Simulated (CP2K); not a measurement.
**Near-edge X-ray absorption of boroxine by TDDFT**

Aim: the absorption lines of gas-phase boroxine (O K edge), atom by atom, and how they depend on functional, basis and the core-level correction.

Main program and level: CP2K 2026.2; linear-response TDDFT with core-valence separation, all-electron GAPW.

**1. Starting point**

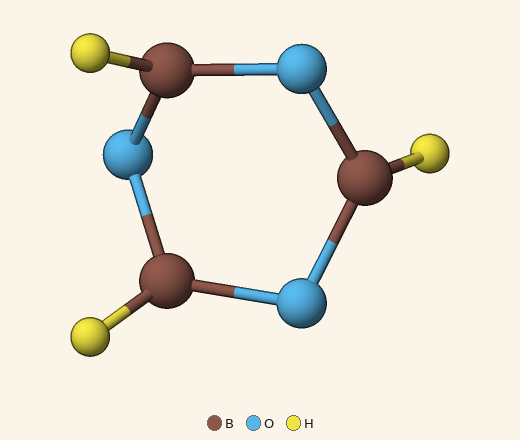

Start, viewed tilted; boron brown, oxygen blue, hydrogen yellow.

Bond lengths: B1–O2 1.475 Å, O2–B3 1.475 Å, B3–O4 1.483 Å, O4–B5 1.478 Å, B1–O6 1.482 Å, B5–O6 1.478 Å, B1–H7 1.183 Å, B3–H8 1.183 Å, B5–H9 1.182 Å. Angles: B1–O2–B3 102.4°, O2–B1–O6 119.5°, O2–B1–H7 115.8°, O6–B1–H7 116.3°, O2–B3–O4 119.5°, O2–B3–H8 115.8°, O4–B3–H8 116.3°, B3–O4–B5 107.0°, O4–B5–O6 119.9°, O4–B5–H9 116.0°, O6–B5–H9 116.0°, B1–O6–B5 107.0°.

**2. Relaxing the start structure**

The start structure is a rough guess, built from the bonding pattern.

The input, run.inp:

```
&GLOBAL
  PROJECT mol
  RUN_TYPE GEO_OPT
  PRINT_LEVEL LOW
  PREFERRED_DIAG_LIBRARY SCALAPACK
&END GLOBAL
&MOTION
  &GEO_OPT
    OPTIMIZER BFGS
    MAX_ITER 60
    MAX_FORCE 6.0E-4
    MAX_DR 6.0E-3
    RMS_DR 3.0E-3
  &END GEO_OPT
&END MOTION
&FORCE_EVAL
  &DFT
    BASIS_SET_FILE_NAME BASIS_MOLOPT_UZH
    POTENTIAL_FILE_NAME POTENTIAL_UZH
    CHARGE 0
    &MGRID
      CUTOFF 320
      REL_CUTOFF 40
    &END MGRID
    &SCF
      EPS_SCF 1.0E-6
      MAX_SCF 60
    &END SCF
    &XC
      &XC_FUNCTIONAL PBE
      &END XC_FUNCTIONAL
    &END XC
  &END DFT
  &SUBSYS
    &CELL
      ABC 12 12 12
      PERIODIC XYZ
    &END CELL
    &TOPOLOGY
      &CENTER_COORDINATES
      &END CENTER_COORDINATES
    &END TOPOLOGY
    &COORD
      B    -0.362200    1.159200    0.497900
      O    -0.589700   -0.091100    1.247200
      B    -0.714000   -1.088600    0.167400
      O     0.391900   -1.251600   -0.806600
      B     1.318000   -0.117500   -0.603500
      O     0.783400    1.250700   -0.438600
      H    -1.333600    1.764600    0.198000
      H    -1.807800   -1.265700   -0.247500
      H     2.314000   -0.360000   -0.014300
    &END COORD
    &KIND B
      BASIS_SET TZV2P-MOLOPT-PBE-GTH-q3
      POTENTIAL GTH-PBE-q3
    &END KIND
    &KIND O
      BASIS_SET TZV2P-MOLOPT-PBE-GTH-q6
      POTENTIAL GTH-PBE-q6
    &END KIND
    &KIND H
      BASIS_SET TZV2P-MOLOPT-PBE-GTH-q1
      POTENTIAL GTH-PBE-q1
    &END KIND
  &END SUBSYS
&END FORCE_EVAL
```

Command:

```sh
$ OMP_NUM_THREADS=2 cp2k.psmp -i run.inp -o run.out
```

Numbers of over 12 decimals in the logs are rounded to 6 here.

Output:

```text
 [... set-up and first SCF ...]
    16 DIIS/Diag.  0.11E-05    0.9     0.00000067       -58.4528954304 -1.24E-12
  *** SCF run converged in    16 steps ***
  Electronic density on regular grids:        -29.9999999698        0.0000000302
  Core density on regular grids:               29.9999999975       -0.0000000025
  Total charge density on r-space grids:        0.0000000277
  Total charge density g-space grids:           0.0000000277
  Overlap energy of the core charge distribution:               6.44253e-06
[...]
Total charge density on r-space grids:        0.0000001027
  Total charge density g-space grids:           0.0000001027
  Overlap energy of the core charge distribution:               7.6493e-06
  Self energy of the core charge distribution:               -147.007120
  Core Hamiltonian energy:                                     43.359531
  Hartree energy:                                              59.957045
  Exchange-correlation energy:                                -14.866625
  Total energy:                                               -58.557161
 ENERGY| Total FORCE_EVAL ( QS ) energy [hartree]            -58.557161
```

Elapsed: 8 min, on 2 threads of Arm Neoverse V2, shared host; peak memory 1 GiB; 13 min of CPU time.

The optimisation converged. Bond lengths (Å): B1–O2 1.387, B1–O6 1.387, O2–B3 1.387, B3–O4 1.387, O4–B5 1.391, B5–O6 1.390, B–H 1.192.

**3. O K edge, PBEh(45%), aug-cc-pVDZ**

One atom of each bonding pattern is excited: O2 (bonded to 2 B), counted 3 times.

The input, run.inp:

```
&GLOBAL
  PROJECT mol
  RUN_TYPE ENERGY
  PRINT_LEVEL LOW
  PREFERRED_DIAG_LIBRARY SCALAPACK
&END GLOBAL
&FORCE_EVAL
  &DFT
    BASIS_SET_FILE_NAME EMSL_BASIS_SETS
    POTENTIAL_FILE_NAME POTENTIAL
    AUTO_BASIS RI_XAS MEDIUM
    CHARGE 0
    &MGRID
      CUTOFF 300
      REL_CUTOFF 50
      NGRIDS 5
    &END MGRID
    &QS
      METHOD GAPW
    &END QS
    &POISSON
      PERIODIC NONE
      PSOLVER WAVELET
    &END POISSON
    &SCF
      SCF_GUESS ATOMIC
      EPS_SCF 1.0E-07
      MAX_SCF 60
    &END SCF
    &XC
      &XC_FUNCTIONAL
        &HYB_GGA_XC_PBEH
          _BETA 0.45
        &END HYB_GGA_XC_PBEH
      &END XC_FUNCTIONAL
      &HF
        FRACTION 0.45
        &MEMORY
          MAX_MEMORY 3600
        &END MEMORY
      &END HF
    &END XC
    &XAS_TDP
      &DONOR_STATES
        DEFINE_EXCITED BY_INDEX
        ATOM_LIST 2
        STATE_TYPES 1s
        N_SEARCH 6
        LOCALIZE
      &END DONOR_STATES
      TAMM_DANCOFF T
      N_EXCITED 30
      GRID O 150 200
      &KERNEL
        RI_REGION 3
        &XC_FUNCTIONAL
          &HYB_GGA_XC_PBEH
            _BETA 0.45
          &END HYB_GGA_XC_PBEH
        &END XC_FUNCTIONAL
        &EXACT_EXCHANGE
          FRACTION 0.45
        &END EXACT_EXCHANGE
      &END KERNEL
    &END XAS_TDP
    &LOCALIZE
    &END LOCALIZE
  &END DFT
  &SUBSYS
    &CELL
      ABC 13 13 13
      PERIODIC NONE
    &END CELL
    &TOPOLOGY
      &CENTER_COORDINATES
      &END CENTER_COORDINATES
    &END TOPOLOGY
    &COORD
      B    -0.473204    1.254975    0.358284
      O    -1.301985    0.146346    0.440180
      B    -0.830359   -1.108688    0.083923
      O     0.475425   -1.261609   -0.358427
      B     1.301380   -0.145883   -0.446370
      O     0.829863    1.113395   -0.094264
      H    -0.877149    2.329048    0.681999
      H    -1.549605   -2.057303    0.159888
      H     2.425633   -0.270282   -0.825214
    &END COORD
    &KIND B
      BASIS_SET aug-cc-pVDZ
      POTENTIAL ALL
    &END KIND
    &KIND O
      BASIS_SET aug-cc-pVDZ
      POTENTIAL ALL
    &END KIND
    &KIND H
      BASIS_SET aug-cc-pVDZ
      POTENTIAL ALL
    &END KIND
  &END SUBSYS
&END FORCE_EVAL
```

Output:

```text
[banner, memory and clock lines left out]
 [... set-up lines ...]
 [... banner ...]
 TOTAL NUMBERS AND MAXIMUM NUMBERS
  Total number of            - Atomic kinds:                                   3
                             - Atoms:                                          9
                             - Shell sets:                                    63
                             - Shells:                                        69
                             - Primitive Cartesian functions:                123
                             - Cartesian basis functions:                    177
                             - Spherical basis functions:                    165
  Maximum angular momentum of the orbital basis functions:                     2
 SCF PARAMETERS         Density guess:                                    ATOMIC
                        max_scf:                                              60
                        max_scf_history:                                       0
                        max_diis:                                              4
                        eps_scf:                                        1.00E-07
                        eps_scf_history:                                0.00E+00
                        eps_diis:                                       1.00E-01
                        eps_eigval:                                     1.00E-05
                        level_shift [a.u.]:                             0.000000
                        Mixing method:                           DIRECT_P_MIXING
                        No outer SCF
 Extrapolation method: initial_guess
 Number of electrons:                                                         42
 Number of occupied orbitals:                                                 21
 Number of molecular orbitals:                                                21
 Number of orbital functions:                                                165
 Number of independent orbital functions:                                    165
 SCF WAVEFUNCTION OPTIMIZATION
  Step     Update method      Time    Convergence         Total energy    Change
     1 P_Mix/Diag. 0.40E+00    9.0     0.52684512      -303.1638308261 -3.03E+02
     2 P_Mix/Diag. 0.40E+00    2.3     0.34080597      -302.5392364955  6.25E-01
     3 P_Mix/Diag. 0.40E+00    2.3     0.23523234      -302.2649513995  2.74E-01
     4 P_Mix/Diag. 0.40E+00    2.3     0.15822829      -302.1393649396  1.26E-01
     5 P_Mix/Diag. 0.40E+00    2.3     0.10583792      -302.0785773727  6.08E-02
     6 P_Mix/Diag. 0.40E+00    2.3     0.07067079      -302.0475705864  3.10E-02
     7 DIIS/Diag.  0.32E-02    2.3     0.05647870      -302.0310311779  1.65E-02
     8 DIIS/Diag.  0.19E-03    2.3     0.00052369      -302.0094210395  2.16E-02
     9 DIIS/Diag.  0.11E-03    2.3     0.00055137      -302.0094211093 -6.97E-08
    10 DIIS/Diag.  0.13E-03    2.3     0.00040720      -302.0094210856  2.36E-08
    11 DIIS/Diag.  0.43E-04    2.2     0.00010892      -302.0094211372 -5.16E-08
    12 DIIS/Diag.  0.72E-05    2.3     0.00000308      -302.0094211435 -6.31E-09
    13 DIIS/Diag.  0.15E-05    2.3     0.00000066      -302.0094211435 -3.89E-11
    14 DIIS/Diag.  0.30E-06    2.3     0.00000027      -302.0094211435 -2.90E-12
    15 DIIS/Diag.  0.12E-06    2.3     0.00000008      -302.0094211435 -1.14E-13
  *** SCF run converged in    15 steps ***
  Electronic density on regular grids:        -30.8977656690       11.1022343310
  Core density on regular grids:               42.0000000000       -0.0000000000
  Hard and soft densities (Lebedev):         -205.6641980058     -194.5619634789
  Total Rho_soft + Rho1_hard - Rho1_soft      -42.0000001959
  Total charge density (r-space):              -0.0000001959
  Total Rho_soft + Rho0_soft (g-space):        -0.0000003145
  Overlap energy of the core charge distribution:               2.98197e-05
  Self energy of the core charge distribution:               -271.718796
  Core Hamiltonian energy:                                    -37.077100
  Hartree energy:                                              87.452179
  Exchange-correlation energy:                                 -9.078829
  Hartree-Fock Exchange energy:                               -16.931646
  GAPW| Exc from hard and soft atomic rho1:                   -12.918863
  GAPW| local Eh = 1 center integrals:                        -41.736396
  Total energy:                                              -302.009421
  !===========================================================================!
  !                              XAS TDP                                      !
  !    Starting TDDFPT driven X-rays absorption spectroscopy calculations     !
  !===========================================================================!
  # Create and initialize the XAS_TDP environment
 LOCALIZE| The spread relative to a set of orbitals is computed
 LOCALIZE| Orbitals to be localized: Those with index between          1 and        6
 LOCALIZE| Spread defined by the Berry phase operator
 LOCALIZE| Optimal unitary transformation generated by Jacobi algorithm
  XAS_TDP| Reference calculation: Restricted Closed-Shell Kohn-Sham
  XAS_TDP| Tamm-Dancoff Approximation (TDA): On
  XAS_TDP| Transition Dipole Representation: VELOCITY
  XAS_TDP| EPS_PGF_XAS: 1.0E-05 (= EPS_PGF_ORB)
  XAS_TDP| EPS_FILTER: 1.0E-10
  XAS_TDP| Radial Grid(s) Info: Kind,  na,  nr
                                   O, 150, 200
  XAS_TDP| RI Region's Radius:  3.00 Ang
  XAS_TDP| XC Kernel Functional(s) used for the kernel:
 [... set-up lines ...]
  XAS_TDP| Exact Exchange Kernel: Yes
  EXACT_EXCHANGE| Scale: 0.450
  EXACT_EXCHANGE| Potential : Coulomb
  EXACT_EXCHANGE| EPS_SCREENING: 1.0E-08
  XAS_TDP| Overlap matrix occupation:  1.00
  # Localizing core orbitals for better identification
    Spread Functional     sum_in -w_i ln(|z_in|^2)    sum_in w_i(1-|z_in|^2)
                          sum_in w_i(1-|z_in|^2)/n
    Initial Spread (Berry) :                 0.6094946319        0.6086783827
                                             0.1014463971
    Localization by iterative Jacobi rotation
    Localization  for spin   1 converged in      2 iterations
    Spread Functional     sum_in -w_i ln(|z_in|^2)    sum_in w_i(1-|z_in|^2)
                          sum_in w_i(1-|z_in|^2)/n
    Total Spread (Berry) :                   0.5978167389        0.5970288450
                                             0.0995048075
  # Diagonalize localized MOs wrt the KS matrix in the subspace of each excited
    atom for better donor state identification.
  # Assign the relevant subset of the    6  lowest energy MOs to excited atoms
                    Associated    Associated        Distance to   MO spread (Ang^2)
  Spin  MO index    atom index     atom kind    MO center (Ang)   -w_i ln(|z_ij|^2)
     1         3             2             O          8.397E-05           1.498E-02
  # Integrating the xc kernel on the atomic grids ...
      Excited atom, natoms in RI_REGION:
                 2                    8
  # Computing the RI 3-center Coulomb integrals ...
  # Computing the RI 3-center Exchange integrals for batch    1(/   1) of 1 atoms of kind: O
  # Start of calculations for donor state of type 1s for atom   2 of kind O
    The following localized MO(s) have been associated with the donor state(s)
    based on the overlap with the components of a minimal STO basis:
                                             Spin   MO index     overlap(sum)
                                                1          3          0.99645
    The next best overlap for spin 1 is 0.00000 for MO with index    1
    Mulliken population analysis retricted to the associated MO(s) yields:
                                                  Spin  MO index     charge
                                                     1         3      0.997
    Calculations done:
    First singlet XAS excitation energy (eV):                529.833849
  !===========================================================================!
  !     End of TDDFPT driven X-rays absorption spectroscopy calculations      !
  !===========================================================================!
 ENERGY| Total FORCE_EVAL ( QS ) energy [hartree]           -302.009421
```

The job ended after 47 s (2 threads; peak memory 1.7 GiB).

165 basis functions. The leading line of an atom is its first one with 35 % of the strongest within 2.5 eV of its lowest line over the strength cut. The first lines with a strength over 0.0015, states within 0.01 eV together:

| atom | energy (eV) | states | strength, one atom |
| --- | --- | --- | --- |
| O2 (bonded to 2 B), 3 alike | 529.83 | 1 | 0.0295 |
|  | 533.03 | 1 | 0.0032 |
|  | 534.06 | 1 | 0.0025 |
|  | 534.53 | 1 | 0.0017 |
|  | 534.74 | 1 | 0.0059 |
|  | 534.93 | 1 | 0.0015 |
|  | 535.13 | 1 | 0.0028 |

On this uncorrected scale the thresholds (GW2X ionisation energy less its shift, from the run below) lie at O2 534.0 eV; lines above them are discretised continuum.

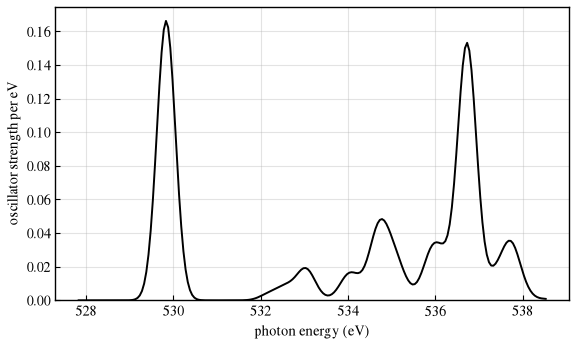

The O K spectrum of all atoms, Gaussian full width 0.5 eV.

**4. GW2X correction, O K edge**

Changed: GW2X switched on. The orbitals of the earlier run with this functional and basis are copied in, so most of the SCF is skipped.

run.inp: that of step 3 with these lines changed.

```diff
@@ -25,3 +25,3 @@
     &SCF
-      SCF_GUESS ATOMIC
+      SCF_GUESS RESTART
       EPS_SCF 1.0E-07
@@ -64,2 +64,4 @@
       &END KERNEL
+      &GW2X
+      &END GW2X
     &END XAS_TDP
```

Output:

```text
 [... SCF ...]
 Total energy:                                              -302.009421
 [...]
  # Start of calculations for donor state of type 1s for atom   2 of kind O
    The following localized MO(s) have been associated with the donor state(s)
    based on the overlap with the components of a minimal STO basis:
                                             Spin   MO index     overlap(sum)
                                                1          3          0.99645
    The next best overlap for spin 1 is 0.00000 for MO with index    1
    Mulliken population analysis retricted to the associated MO(s) yields:
                                                  Spin  MO index     charge
                                                     1         3      0.997
    - GW2X correction for donor MO with spin  1 and MO index    3:
                             iteration                convergence (eV)
                                     1                       17.165640
                                     2                        4.228323
                                     3                        0.093820
                                     4                        0.000039
      Final GW2X shift for this donor MO (eV):   5.026741
    Calculations done:
    First singlet XAS excitation energy (eV):                534.860591
    Ionization potentials for XPS (GW2X):                    539.012060
  !===========================================================================!
  !     End of TDDFPT driven X-rays absorption spectroscopy calculations      !
  !===========================================================================!
 ENERGY| Total FORCE_EVAL ( QS ) energy [hartree]           -300.705964
```

The job ended after 16 s (2 threads; peak memory 1.7 GiB).

The closing ENERGY line (-300.706 Ha) differs from the SCF total energy (-302.009 Ha); it is printed after the GW2X step and isn't used here.

Against PBEh(45%) in aug-cc-pVDZ, the leading line moves by +5.03 eV, to 534.86 eV.

| atom | GW2X shift (eV) | core ionisation energy (eV) | leading line (eV) | term value (eV) |
| --- | --- | --- | --- | --- |
| O2 | 5.03 | 539.01 | 534.86 | 4.15 |

**5. Another functional, O K edge**

Changed: functional from PBEh(45%) to PBE0.

run.inp: that of step 3 with these lines changed.

```diff
@@ -32,3 +32,2 @@
         &HYB_GGA_XC_PBEH
-          _BETA 0.45
         &END HYB_GGA_XC_PBEH
@@ -36,3 +35,3 @@
       &HF
-        FRACTION 0.45
+        FRACTION 0.25
         &MEMORY
@@ -57,3 +56,2 @@
           &HYB_GGA_XC_PBEH
-            _BETA 0.45
           &END HYB_GGA_XC_PBEH
@@ -61,3 +59,3 @@
         &EXACT_EXCHANGE
-          FRACTION 0.45
+          FRACTION 0.25
         &END EXACT_EXCHANGE
```

Output:

```text
 [... SCF ...]
 Total energy:                                              -301.987189
 [...]
  # Start of calculations for donor state of type 1s for atom   2 of kind O
    The following localized MO(s) have been associated with the donor state(s)
    based on the overlap with the components of a minimal STO basis:
                                             Spin   MO index     overlap(sum)
                                                1          3          0.99578
    The next best overlap for spin 1 is 0.00000 for MO with index    1
    Mulliken population analysis retricted to the associated MO(s) yields:
                                                  Spin  MO index     charge
                                                     1         3      0.996
    Calculations done:
    First singlet XAS excitation energy (eV):                521.350833
  !===========================================================================!
  !     End of TDDFPT driven X-rays absorption spectroscopy calculations      !
  !===========================================================================!
 ENERGY| Total FORCE_EVAL ( QS ) energy [hartree]           -301.987189
```

The job ended after 47 s (2 threads; peak memory 1.7 GiB).

Against PBEh(45%) in aug-cc-pVDZ, the leading line moves by -8.48 eV, to 521.35 eV; the strength of O2's goes from 0.0295 to 0.0203. The next line of O2 over the strength cut lies 1.77 eV higher, against 3.20.

(Part 1 of 2 ends here.)

[Banner, clock and machine lines of the logs are left out without a mark of their own.]

[Logs are printed without paths, hosts, clocks, repeated set-up lines and the standing remarks that a program may print on its own settings, such as how far it seeks lower states.]

[Hosts, paths, dates, database ids (printed as entryN), source tags and the programs' standing remarks are cut or masked in the printed files.]
